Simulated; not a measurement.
# InH2Cl2O: molecular dynamics (part 1 of 4)

- system: InH2Cl2O, multiplicity 2
- method: UKS r2SCAN-D4/def2-SVP

It belongs to a series of runs on one base structure; here: dynamics from the highest image of the converged band.

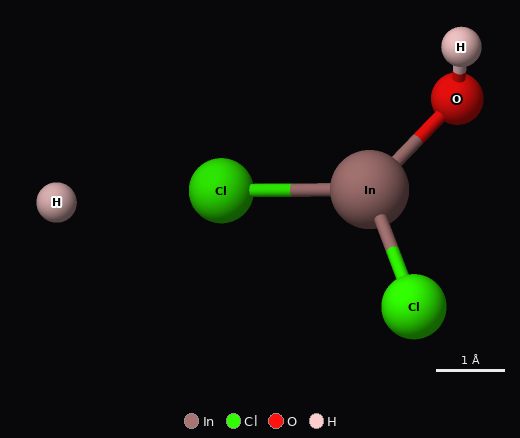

Fig. 1: The input geometry (ball-and-stick view, seen at a tilt). Sticks mark near contacts.

### Input file
```yaml
crystal:
  periodic: [false, false, false]
  atoms:
    - { symbol: In, position_ang: [0.009581, -0.088963, -0.053868] }
    - { symbol: Cl, position_ang: [-0.043926, -0.133094, 2.282918] }
    - { symbol: O, position_ang: [1.736356, -0.011345, -1.037796] }
    - { symbol: H, position_ang: [2.050912, -0.887146, -1.306292] }
    - { symbol: Cl, position_ang: [-2.032763, 0.061912, -1.17401] }
    - { symbol: H, position_ang: [-0.086659, 0.106735, 4.974148] }
magnetization:
  spin_polarized: true
  initial_magnetization: 1
basis:
  gaussian: { orbitals: def2-SVP }
hamiltonian:
  xc: r2scan
  dispersion: d4
md:
  timestep: 0.5
  n_steps: 200
  ensemble: nve
  temperature: 300.0
  initial_velocities: maxwell_boltzmann
  seed: 10233
```

Hardware: 4 threads of Intel Xeon @ 2.80GHz (Skylake/Cascade Lake), 24 GiB of memory available, shared host.

Launched with:
```bash
dft run input.yaml --threads 4 --pin off --max-ram 5120MiB --backend cpu --events-out ev --progress --plain --runs-dir out
```

### Output
```
Engine: dft, x86_64-unknown-linux-gnu
Functional definition: r2SCAN
  parameter k0 = 0.174
  parameter k1 = 0.065
  parameter a1 = 4.9479
  exchange = r2scan_x(k0 = k0, k1 = k1, a1 = a1)
  correlation = r2scan_c
965 factors; their error is unknown
mean field evaluation 1: about -32281.8816 eV, gradient 4.2e1 eV
mean field evaluation 2: about -32159.3979 eV, gradient 1.2e2 eV
mean field evaluation 4: about -32287.8599 eV, gradient 1.3e1 eV
mean field evaluation 8: about -32288.8285 eV, gradient 2.3e-1 eV
mean field evaluation 16: about -32288.7939 eV, gradient 1.4e-4 eV
mean field -32288.79388487 eV, -1186.5912891383 hartree, gradient 7.1e-5 eV, S^2 0.750442; 0 other end points of the search recorded, 0 dependent functions left out
the calculation of the forces begins
reference -32288.79390758 eV, -1186.5912899732 hartree; 33, 32 occupied and 53, 54 virtual orbitals, 965 factors
md step     0: t =     0.00 fs  T =   300.0 K  F+E_penalty+E_count = -32288.82634532 eV  E_kin = 0.155112 eV  conserved = -32288.67123332 eV  (32 SCF iters)
these checks for a lower state are left out or cut short: starts, cluster_reference, orbital_swaps, neighbouring_geometries, increment
965 factors; their error is unknown
mean field -32288.79361147 eV, -1186.5912790911 hartree, gradient 8.4e-6 eV, S^2 0.750472; 0 other end points of the search recorded, 0 dependent functions left out
the calculation of the forces begins
reference -32288.79363417 eV, -1186.5912799254 hartree; 33, 32 occupied and 53, 54 virtual orbitals, 965 factors
md step     1: t =     0.50 fs  T =   299.5 K  F+E_penalty+E_count = -32288.82609274 eV  E_kin = 0.154857 eV  conserved = -32288.67123554 eV  (36 SCF iters)
[... from here on the SCF iterations and repeated set-up lines of each step are left out, up to the last step ...]
md step     2: t =     1.00 fs  T =   298.0 K  F+E_penalty+E_count = -32288.82533220 eV  E_kin = 0.154096 eV  conserved = -32288.67123640 eV  (36 SCF iters)
md step     3: t =     1.50 fs  T =   295.6 K  F+E_penalty+E_count = -32288.82406194 eV  E_kin = 0.152826 eV  conserved = -32288.67123559 eV  (36 SCF iters)
md step     4: t =     2.00 fs  T =   292.2 K  F+E_penalty+E_count = -32288.82230622 eV  E_kin = 0.151073 eV  conserved = -32288.67123332 eV  (35 SCF iters)
md step     5: t =     2.50 fs  T =   287.9 K  F+E_penalty+E_count = -32288.82011084 eV  E_kin = 0.148881 eV  conserved = -32288.67123022 eV  (35 SCF iters)
md step     6: t =     3.00 fs  T =   283.0 K  F+E_penalty+E_count = -32288.81753292 eV  E_kin = 0.146306 eV  conserved = -32288.67122693 eV  (36 SCF iters)
md step     7: t =     3.50 fs  T =   277.4 K  F+E_penalty+E_count = -32288.81462920 eV  E_kin = 0.143405 eV  conserved = -32288.67122403 eV  (35 SCF iters)
md step     8: t =     4.00 fs  T =   271.2 K  F+E_penalty+E_count = -32288.81144718 eV  E_kin = 0.140225 eV  conserved = -32288.67122182 eV  (34 SCF iters)
md step     9: t =     4.50 fs  T =   264.6 K  F+E_penalty+E_count = -32288.80802270 eV  E_kin = 0.136803 eV  conserved = -32288.67121986 eV  (35 SCF iters)
md step    10: t =     5.00 fs  T =   257.6 K  F+E_penalty+E_count = -32288.80438633 eV  E_kin = 0.133169 eV  conserved = -32288.67121752 eV  (35 SCF iters)
md step    11: t =     5.50 fs  T =   250.2 K  F+E_penalty+E_count = -32288.80057391 eV  E_kin = 0.129360 eV  conserved = -32288.67121413 eV  (35 SCF iters)
md step    12: t =     6.00 fs  T =   242.6 K  F+E_penalty+E_count = -32288.79663742 eV  E_kin = 0.125428 eV  conserved = -32288.67120934 eV  (35 SCF iters)
md step    13: t =     6.50 fs  T =   234.9 K  F+E_penalty+E_count = -32288.79265035 eV  E_kin = 0.121447 eV  conserved = -32288.67120349 eV  (35 SCF iters)
md step    14: t =     7.00 fs  T =   227.3 K  F+E_penalty+E_count = -32288.78870347 eV  E_kin = 0.117506 eV  conserved = -32288.67119724 eV  (35 SCF iters)
md step    15: t =     7.50 fs  T =   219.9 K  F+E_penalty+E_count = -32288.78489379 eV  E_kin = 0.113702 eV  conserved = -32288.67119157 eV  (35 SCF iters)
md step    16: t =     8.00 fs  T =   213.0 K  F+E_penalty+E_count = -32288.78130974 eV  E_kin = 0.110122 eV  conserved = -32288.67118738 eV  (34 SCF iters)
md step    17: t =     8.50 fs  T =   206.6 K  F+E_penalty+E_count = -32288.77801904 eV  E_kin = 0.106834 eV  conserved = -32288.67118474 eV  (35 SCF iters)
md step    18: t =     9.00 fs  T =   200.9 K  F+E_penalty+E_count = -32288.77506610 eV  E_kin = 0.103883 eV  conserved = -32288.67118334 eV  (34 SCF iters)
md step    19: t =     9.50 fs  T =   195.9 K  F+E_penalty+E_count = -32288.77247716 eV  E_kin = 0.101295 eV  conserved = -32288.67118241 eV  (35 SCF iters)
md step    20: t =    10.00 fs  T =   191.6 K  F+E_penalty+E_count = -32288.77027059 eV  E_kin = 0.099089 eV  conserved = -32288.67118144 eV  (34 SCF iters)
md step    21: t =    10.50 fs  T =   188.2 K  F+E_penalty+E_count = -32288.76846513 eV  E_kin = 0.097285 eV  conserved = -32288.67118038 eV  (35 SCF iters)
md step    22: t =    11.00 fs  T =   185.5 K  F+E_penalty+E_count = -32288.76708192 eV  E_kin = 0.095903 eV  conserved = -32288.67117933 eV  (35 SCF iters)
md step    23: t =    11.50 fs  T =   183.7 K  F+E_penalty+E_count = -32288.76614126 eV  E_kin = 0.094962 eV  conserved = -32288.67117878 eV  (34 SCF iters)
md step    24: t =    12.00 fs  T =   182.7 K  F+E_penalty+E_count = -32288.76565447 eV  E_kin = 0.094475 eV  conserved = -32288.67117928 eV  (35 SCF iters)
md step    25: t =    12.50 fs  T =   182.6 K  F+E_penalty+E_count = -32288.76561461 eV  E_kin = 0.094434 eV  conserved = -32288.67118095 eV  (35 SCF iters)
md step    26: t =    13.00 fs  T =   183.4 K  F+E_penalty+E_count = -32288.76599223 eV  E_kin = 0.094808 eV  conserved = -32288.67118411 eV  (35 SCF iters)
md step    27: t =    13.50 fs  T =   184.8 K  F+E_penalty+E_count = -32288.76673564 eV  E_kin = 0.095548 eV  conserved = -32288.67118808 eV  (35 SCF iters)
md step    28: t =    14.00 fs  T =   186.8 K  F+E_penalty+E_count = -32288.76777943 eV  E_kin = 0.096587 eV  conserved = -32288.67119210 eV  (35 SCF iters)
md step    29: t =    14.50 fs  T =   189.3 K  F+E_penalty+E_count = -32288.76905561 eV  E_kin = 0.097860 eV  conserved = -32288.67119565 eV  (35 SCF iters)
md step    30: t =    15.00 fs  T =   192.1 K  F+E_penalty+E_count = -32288.77050270 eV  E_kin = 0.099304 eV  conserved = -32288.67119853 eV  (34 SCF iters)
md step    31: t =    15.50 fs  T =   195.1 K  F+E_penalty+E_count = -32288.77206898 eV  E_kin = 0.100868 eV  conserved = -32288.67120108 eV  (34 SCF iters)
md step    32: t =    16.00 fs  T =   198.3 K  F+E_penalty+E_count = -32288.77370857 eV  E_kin = 0.102505 eV  conserved = -32288.67120350 eV  (35 SCF iters)
md step    33: t =    16.50 fs  T =   201.5 K  F+E_penalty+E_count = -32288.77537557 eV  E_kin = 0.104169 eV  conserved = -32288.67120671 eV  (35 SCF iters)
md step    34: t =    17.00 fs  T =   204.6 K  F+E_penalty+E_count = -32288.77701661 eV  E_kin = 0.105806 eV  conserved = -32288.67121055 eV  (35 SCF iters)
md step    35: t =    17.50 fs  T =   207.6 K  F+E_penalty+E_count = -32288.77857140 eV  E_kin = 0.107357 eV  conserved = -32288.67121460 eV  (34 SCF iters)
md step    36: t =    18.00 fs  T =   210.4 K  F+E_penalty+E_count = -32288.77997915 eV  E_kin = 0.108761 eV  conserved = -32288.67121811 eV  (35 SCF iters)
md step    37: t =    18.50 fs  T =   212.7 K  F+E_penalty+E_count = -32288.78119020 eV  E_kin = 0.109970 eV  conserved = -32288.67122036 eV  (34 SCF iters)
md step    38: t =    19.00 fs  T =   214.6 K  F+E_penalty+E_count = -32288.78217679 eV  E_kin = 0.110956 eV  conserved = -32288.67122084 eV  (34 SCF iters)
md step    39: t =    19.50 fs  T =   216.1 K  F+E_penalty+E_count = -32288.78293832 eV  E_kin = 0.111718 eV  conserved = -32288.67121983 eV  (35 SCF iters)
md step    40: t =    20.00 fs  T =   217.2 K  F+E_penalty+E_count = -32288.78349729 eV  E_kin = 0.112279 eV  conserved = -32288.67121790 eV  (35 SCF iters)
md step    41: t =    20.50 fs  T =   217.9 K  F+E_penalty+E_count = -32288.78388848 eV  E_kin = 0.112673 eV  conserved = -32288.67121587 eV  (36 SCF iters)
md step    42: t =    21.00 fs  T =   218.4 K  F+E_penalty+E_count = -32288.78414535 eV  E_kin = 0.112931 eV  conserved = -32288.67121431 eV  (35 SCF iters)
md step    43: t =    21.50 fs  T =   218.7 K  F+E_penalty+E_count = -32288.78428994 eV  E_kin = 0.113077 eV  conserved = -32288.67121343 eV  (34 SCF iters)
md step    44: t =    22.00 fs  T =   218.8 K  F+E_penalty+E_count = -32288.78432988 eV  E_kin = 0.113117 eV  conserved = -32288.67121288 eV  (35 SCF iters)
md step    45: t =    22.50 fs  T =   218.7 K  F+E_penalty+E_count = -32288.78426405 eV  E_kin = 0.113052 eV  conserved = -32288.67121198 eV  (35 SCF iters)
md step    46: t =    23.00 fs  T =   218.3 K  F+E_penalty+E_count = -32288.78409374 eV  E_kin = 0.112884 eV  conserved = -32288.67121007 eV  (35 SCF iters)
md step    47: t =    23.50 fs  T =   217.8 K  F+E_penalty+E_count = -32288.78383407 eV  E_kin = 0.112627 eV  conserved = -32288.67120688 eV  (34 SCF iters)
md step    48: t =    24.00 fs  T =   217.2 K  F+E_penalty+E_count = -32288.78351993 eV  E_kin = 0.112317 eV  conserved = -32288.67120266 eV  (34 SCF iters)
md step    49: t =    24.50 fs  T =   216.6 K  F+E_penalty+E_count = -32288.78320363 eV  E_kin = 0.112005 eV  conserved = -32288.67119825 eV  (34 SCF iters)
md step    50: t =    25.00 fs  T =   216.1 K  F+E_penalty+E_count = -32288.78294486 eV  E_kin = 0.111751 eV  conserved = -32288.67119431 eV  (33 SCF iters)
md step    51: t =    25.50 fs  T =   215.9 K  F+E_penalty+E_count = -32288.78279932 eV  E_kin = 0.111608 eV  conserved = -32288.67119150 eV  (34 SCF iters)
md step    52: t =    26.00 fs  T =   215.9 K  F+E_penalty+E_count = -32288.78281027 eV  E_kin = 0.111620 eV  conserved = -32288.67118986 eV  (34 SCF iters)
md step    53: t =    26.50 fs  T =   216.3 K  F+E_penalty+E_count = -32288.78300844 eV  E_kin = 0.111820 eV  conserved = -32288.67118886 eV  (34 SCF iters)
md step    54: t =    27.00 fs  T =   217.1 K  F+E_penalty+E_count = -32288.78341945 eV  E_kin = 0.112232 eV  conserved = -32288.67118778 eV  (35 SCF iters)
md step    55: t =    27.50 fs  T =   218.3 K  F+E_penalty+E_count = -32288.78407403 eV  E_kin = 0.112888 eV  conserved = -32288.67118605 eV  (35 SCF iters)
md step    56: t =    28.00 fs  T =   220.2 K  F+E_penalty+E_count = -32288.78501509 eV  E_kin = 0.113832 eV  conserved = -32288.67118357 eV  (35 SCF iters)
md step    57: t =    28.50 fs  T =   222.6 K  F+E_penalty+E_count = -32288.78629706 eV  E_kin = 0.115117 eV  conserved = -32288.67118052 eV  (35 SCF iters)
md step    58: t =    29.00 fs  T =   225.9 K  F+E_penalty+E_count = -32288.78797826 eV  E_kin = 0.116800 eV  conserved = -32288.67117818 eV  (34 SCF iters)
md step    59: t =    29.50 fs  T =   230.0 K  F+E_penalty+E_count = -32288.79010619 eV  E_kin = 0.118929 eV  conserved = -32288.67117700 eV  (35 SCF iters)
md step    60: t =    30.00 fs  T =   235.0 K  F+E_penalty+E_count = -32288.79270684 eV  E_kin = 0.121529 eV  conserved = -32288.67117754 eV  (36 SCF iters)
md step    61: t =    30.50 fs  T =   241.0 K  F+E_penalty+E_count = -32288.79577746 eV  E_kin = 0.124598 eV  conserved = -32288.67117918 eV  (35 SCF iters)
md step    62: t =    31.00 fs  T =   247.8 K  F+E_penalty+E_count = -32288.79929023 eV  E_kin = 0.128109 eV  conserved = -32288.67118167 eV  (36 SCF iters)
md step    63: t =    31.50 fs  T =   255.3 K  F+E_penalty+E_count = -32288.80319993 eV  E_kin = 0.132016 eV  conserved = -32288.67118435 eV  (35 SCF iters)
md step    64: t =    32.00 fs  T =   263.6 K  F+E_penalty+E_count = -32288.80745516 eV  E_kin = 0.136268 eV  conserved = -32288.67118689 eV  (34 SCF iters)
md step    65: t =    32.50 fs  T =   272.4 K  F+E_penalty+E_count = -32288.81200601 eV  E_kin = 0.140817 eV  conserved = -32288.67118936 eV  (36 SCF iters)
md step    66: t =    33.00 fs  T =   281.6 K  F+E_penalty+E_count = -32288.81680536 eV  E_kin = 0.145613 eV  conserved = -32288.67119226 eV  (35 SCF iters)
md step    67: t =    33.50 fs  T =   291.3 K  F+E_penalty+E_count = -32288.82180378 eV  E_kin = 0.150608 eV  conserved = -32288.67119625 eV  (34 SCF iters)
md step    68: t =    34.00 fs  T =   301.2 K  F+E_penalty+E_count = -32288.82694155 eV  E_kin = 0.155740 eV  conserved = -32288.67120166 eV  (35 SCF iters)
md step    69: t =    34.50 fs  T =   311.3 K  F+E_penalty+E_count = -32288.83214462 eV  E_kin = 0.160936 eV  conserved = -32288.67120887 eV  (35 SCF iters)
md step    70: t =    35.00 fs  T =   321.3 K  F+E_penalty+E_count = -32288.83732523 eV  E_kin = 0.166109 eV  conserved = -32288.67121655 eV  (36 SCF iters)
md step    71: t =    35.50 fs  T =   331.1 K  F+E_penalty+E_count = -32288.84239338 eV  E_kin = 0.171169 eV  conserved = -32288.67122407 eV  (35 SCF iters)
md step    72: t =    36.00 fs  T =   340.5 K  F+E_penalty+E_count = -32288.84726835 eV  E_kin = 0.176038 eV  conserved = -32288.67123069 eV  (36 SCF iters)
md step    73: t =    36.50 fs  T =   349.4 K  F+E_penalty+E_count = -32288.85188858 eV  E_kin = 0.180653 eV  conserved = -32288.67123579 eV  (35 SCF iters)
md step    74: t =    37.00 fs  T =   357.8 K  F+E_penalty+E_count = -32288.85621499 eV  E_kin = 0.184975 eV  conserved = -32288.67123981 eV  (35 SCF iters)
md step    75: t =    37.50 fs  T =   365.5 K  F+E_penalty+E_count = -32288.86022371 eV  E_kin = 0.188981 eV  conserved = -32288.67124319 eV  (36 SCF iters)
md step    76: t =    38.00 fs  T =   372.6 K  F+E_penalty+E_count = -32288.86389434 eV  E_kin = 0.192648 eV  conserved = -32288.67124667 eV  (35 SCF iters)
md step    77: t =    38.50 fs  T =   379.0 K  F+E_penalty+E_count = -32288.86719687 eV  E_kin = 0.195946 eV  conserved = -32288.67125070 eV  (34 SCF iters)
md step    78: t =    39.00 fs  T =   384.6 K  F+E_penalty+E_count = -32288.87008379 eV  E_kin = 0.198829 eV  conserved = -32288.67125503 eV  (34 SCF iters)
md step    79: t =    39.50 fs  T =   389.2 K  F+E_penalty+E_count = -32288.87249147 eV  E_kin = 0.201232 eV  conserved = -32288.67125923 eV  (34 SCF iters)
md step    80: t =    40.00 fs  T =   392.8 K  F+E_penalty+E_count = -32288.87434925 eV  E_kin = 0.203087 eV  conserved = -32288.67126247 eV  (34 SCF iters)
md step    81: t =    40.50 fs  T =   395.2 K  F+E_penalty+E_count = -32288.87559443 eV  E_kin = 0.204331 eV  conserved = -32288.67126393 eV  (34 SCF iters)
md step    82: t =    41.00 fs  T =   396.3 K  F+E_penalty+E_count = -32288.87618727 eV  E_kin = 0.204924 eV  conserved = -32288.67126320 eV  (34 SCF iters)
md step    83: t =    41.50 fs  T =   396.2 K  F+E_penalty+E_count = -32288.87612087 eV  E_kin = 0.204861 eV  conserved = -32288.67126036 eV  (34 SCF iters)
md step    84: t =    42.00 fs  T =   394.9 K  F+E_penalty+E_count = -32288.87542331 eV  E_kin = 0.204167 eV  conserved = -32288.67125591 eV  (35 SCF iters)
md step    85: t =    42.50 fs  T =   392.4 K  F+E_penalty+E_count = -32288.87415249 eV  E_kin = 0.202902 eV  conserved = -32288.67125061 eV  (34 SCF iters)
md step    86: t =    43.00 fs  T =   389.0 K  F+E_penalty+E_count = -32288.87238675 eV  E_kin = 0.201142 eV  conserved = -32288.67124504 eV  (34 SCF iters)
md step    87: t =    43.50 fs  T =   384.8 K  F+E_penalty+E_count = -32288.87021671 eV  E_kin = 0.198977 eV  conserved = -32288.67123940 eV  (35 SCF iters)
md step    88: t =    44.00 fs  T =   380.1 K  F+E_penalty+E_count = -32288.86774135 eV  E_kin = 0.196508 eV  conserved = -32288.67123356 eV  (35 SCF iters)
md step    89: t =    44.50 fs  T =   374.9 K  F+E_penalty+E_count = -32288.86506830 eV  E_kin = 0.193841 eV  conserved = -32288.67122727 eV  (35 SCF iters)
md step    90: t =    45.00 fs  T =   369.6 K  F+E_penalty+E_count = -32288.86231534 eV  E_kin = 0.191095 eV  conserved = -32288.67122036 eV  (34 SCF iters)
md step    91: t =    45.50 fs  T =   364.4 K  F+E_penalty+E_count = -32288.85961009 eV  E_kin = 0.188397 eV  conserved = -32288.67121306 eV  (35 SCF iters)
md step    92: t =    46.00 fs  T =   359.5 K  F+E_penalty+E_count = -32288.85708508 eV  E_kin = 0.185879 eV  conserved = -32288.67120576 eV  (35 SCF iters)
md step    93: t =    46.50 fs  T =   355.2 K  F+E_penalty+E_count = -32288.85486877 eV  E_kin = 0.183670 eV  conserved = -32288.67119912 eV  (35 SCF iters)
md step    94: t =    47.00 fs  T =   351.8 K  F+E_penalty+E_count = -32288.85307334 eV  E_kin = 0.181879 eV  conserved = -32288.67119404 eV  (34 SCF iters)
md step    95: t =    47.50 fs  T =   349.3 K  F+E_penalty+E_count = -32288.85178184 eV  E_kin = 0.180591 eV  conserved = -32288.67119079 eV  (35 SCF iters)
md step    96: t =    48.00 fs  T =   347.8 K  F+E_penalty+E_count = -32288.85104150 eV  E_kin = 0.179852 eV  conserved = -32288.67118949 eV  (34 SCF iters)
md step    97: t =    48.50 fs  T =   347.5 K  F+E_penalty+E_count = -32288.85086376 eV  E_kin = 0.179674 eV  conserved = -32288.67118968 eV  (34 SCF iters)
md step    98: t =    49.00 fs  T =   348.2 K  F+E_penalty+E_count = -32288.85123202 eV  E_kin = 0.180041 eV  conserved = -32288.67119074 eV  (34 SCF iters)
md step    99: t =    49.50 fs  T =   349.9 K  F+E_penalty+E_count = -32288.85211212 eV  E_kin = 0.180920 eV  conserved = -32288.67119236 eV  (34 SCF iters)
md step   100: t =    50.00 fs  T =   352.5 K  F+E_penalty+E_count = -32288.85345972 eV  E_kin = 0.182265 eV  conserved = -32288.67119458 eV  (34 SCF iters)
md step   101: t =    50.50 fs  T =   355.9 K  F+E_penalty+E_count = -32288.85522249 eV  E_kin = 0.184025 eV  conserved = -32288.67119757 eV  (33 SCF iters)
md step   102: t =    51.00 fs  T =   360.0 K  F+E_penalty+E_count = -32288.85733740 eV  E_kin = 0.186136 eV  conserved = -32288.67120178 eV  (33 SCF iters)
md step   103: t =    51.50 fs  T =   364.6 K  F+E_penalty+E_count = -32288.85972569 eV  E_kin = 0.188518 eV  conserved = -32288.67120775 eV  (33 SCF iters)
md step   104: t =    52.00 fs  T =   369.6 K  F+E_penalty+E_count = -32288.86228833 eV  E_kin = 0.191073 eV  conserved = -32288.67121539 eV  (34 SCF iters)
md step   105: t =    52.50 fs  T =   374.6 K  F+E_penalty+E_count = -32288.86490798 eV  E_kin = 0.193684 eV  conserved = -32288.67122406 eV  (33 SCF iters)
md step   106: t =    53.00 fs  T =   379.5 K  F+E_penalty+E_count = -32288.86745835 eV  E_kin = 0.196226 eV  conserved = -32288.67123275 eV  (34 SCF iters)
```

The r2SCAN-D4/def2-SVP dynamics run behind this (6 atoms in its input) took 7.7 min of wall time on 4 threads of Intel Xeon at 2.8 GHz (Skylake/Cascade Lake). The machine was shared, and the program was a development build.
